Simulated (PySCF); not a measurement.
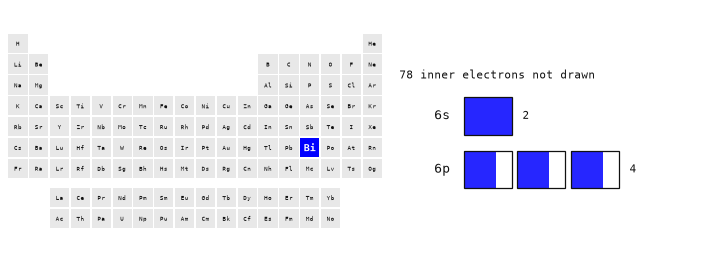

Figure 1. Left, the place of bismuth in the periodic table; right, the outer shells of the nominal configuration: a box for each of the 2l + 1 orbitals, shaded by the share of the shell that is filled, with the electron count at the right.

## Bi⁻: atomic calculation

System: Bi⁻, configuration 1s2 2s2 2p6 3s2 3p6 3d10 4s2 4p6 4d10 4f14 5s2 5p6 5d10 6s2 6p4, multiplicity 3.
Method: unrestricted HF, ANO-RCC-VDZP, spin-free X2C-1e, Gaussian nucleus (PySCF).

### The input
```python
from pyscf import gto, scf, dft, mp, cc
import basis_set_exchange as bse
mol = gto.M(atom="Bi 0 0 0", charge=-1, spin=2, symmetry="D2h",
            basis=gto.basis.parse(bse.get_basis("ANO-RCC-VDZP", elements=["Bi"], fmt="nwchem", header=False)),
            nucmod="G")
mf = scf.UHF(mol).sfx2c1e()
mf.irrep_nelec = {'Ag': (12, 12), 'B1g': (3, 3), 'B2g': (3, 3), 'B3g': (3, 3), 'Au': (1, 1), 'B1u': (7, 6), 'B2u': (7, 7), 'B3u': (7, 6)}
mf.kernel()
```

The script is an equivalent of what the driver set up; the driver started from orbitals of its own, so the log can be shorter than this script's would be, and it computed the properties (radii, ⟨L²⟩, response) afterwards. It held the occupations shell by shell, which the script's counts by irreducible representation don't always enforce.

The run was one of a batch that the task file lists, launched with:
```bash
OMP_NUM_THREADS=1 python <driver script> TASK.json OUT
```

### Output (extracts)
```
damping factor = 0
level_shift factor = 0
DIIS = <class 'pyscf.scf.diis.CDIIS'>
diis_start_cycle = 1
diis_space = 10
diis_damp = 0
SCF conv_tol = 1e-09
SCF conv_tol_grad = None
number electrons alpha = 43  beta = 41
cycle= 1 E= -21528.3136949363  delta_E= -0.00194  |g|= 0.0129  |ddm|= 0.0429
cycle= 2 E= -21528.3138426251  delta_E= -0.000148  |g|= 0.00408  |ddm|= 0.0127
cycle= 3 E= -21528.3138614038  delta_E= -1.88e-05  |g|= 0.00063  |ddm|= 0.00624
cycle= 4 E= -21528.3138619673  delta_E= -5.63e-07  |g|= 0.000283  |ddm|= 0.00108
cycle= 5 E= -21528.3138620878  delta_E= -1.2e-07  |g|= 8.7e-05  |ddm|= 0.000559
cycle= 6 E= -21528.3138621027  delta_E= -1.49e-08  |g|= 1.2e-05  |ddm|= 0.000263
cycle= 7 E= -21528.3138621029  delta_E= -2.33e-10  |g|= 1.63e-06  |ddm|= 2.55e-05
converged SCF energy = -21528.3138621029  <S^2> = 2.0060835  2S+1 = 3.0040529
```

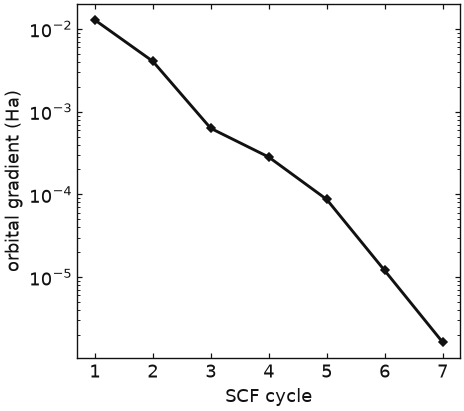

Figure 2. Convergence: orbital gradient against the SCF cycle. The residual falls at every step. It goes from 0.013 to 1.6×10⁻⁶ in 7 steps.

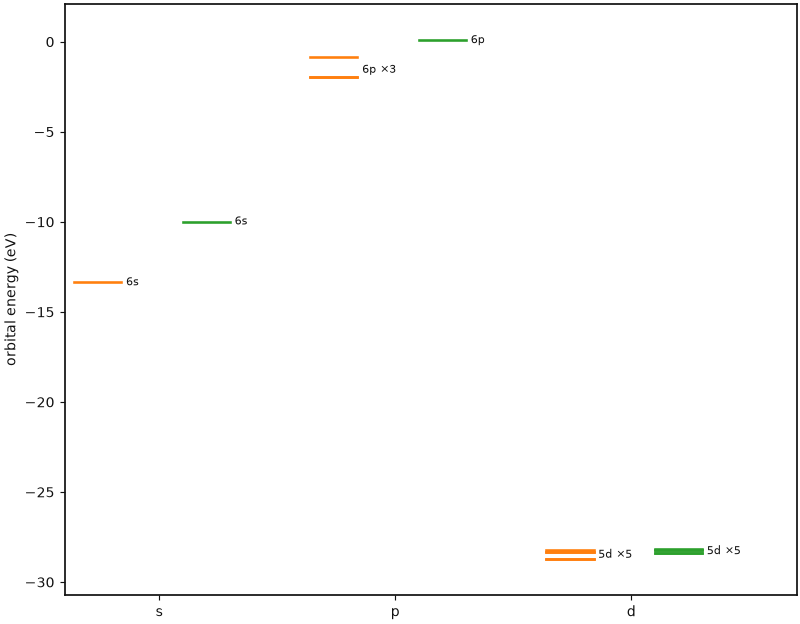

Figure 3. Orbital energies of the mean field, from the top down to −28.7 eV, by angular momentum, α spin at the left of each column and β at the right; ×n counts the orbitals under one label. The highest filled orbital is 6p β at 0.0638 eV, the lowest empty one p β at 6.82 eV. A filled level above zero isn't a property of the atom (see the remarks).

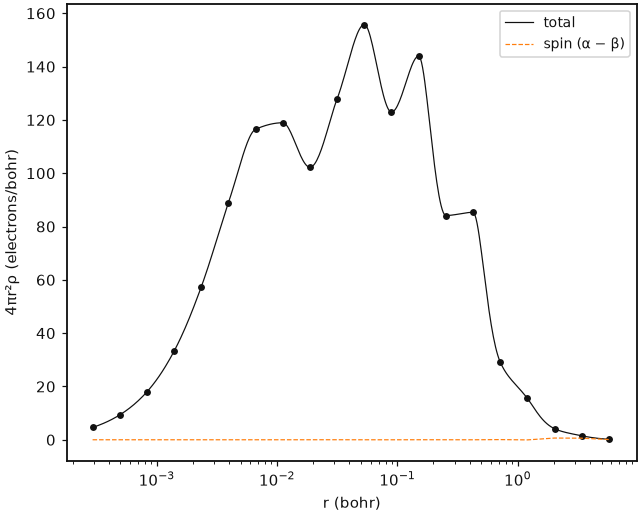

Figure 4. Spherically averaged radial density 4πr²ρ of the mean field and its spin part; markers are the stored points, which are sparse, and the line is a monotone interpolation between them. The largest stored value is 156 electrons/bohr at r = 0.053 bohr. Root-mean-square radii of the shells: 4f 0.480, 5s 0.890, 5p 1.01, 5d 1.32, 6s 2.45, 6p 3.48 bohr. That of 6p is set by the basis, since the level lies above zero.

### Summary

```
      quantity                                        value
       outcome  converged; a filled orbital lies above zero
  total energy                          −21528.3139 hartree
          ⟨S²⟩                                        2.006
          ⟨L²⟩                                         2.01
SCF iterations                                            7
      hardware                    1 CPU thread, shared host
      CPU time                      1.3 s (integrals apart)
```

### Notes

The highest filled orbital (6p, 0.0638 eV) lies above zero. Hartree–Fock in this basis doesn't bind the extra electron, and only the finite basis holds it. Radii and densities are those of the two-component orbitals, without the picture-change correction, so the innermost s shells come out slightly too small (about 1 % for 1s near Z = 40, more for heavier atoms).
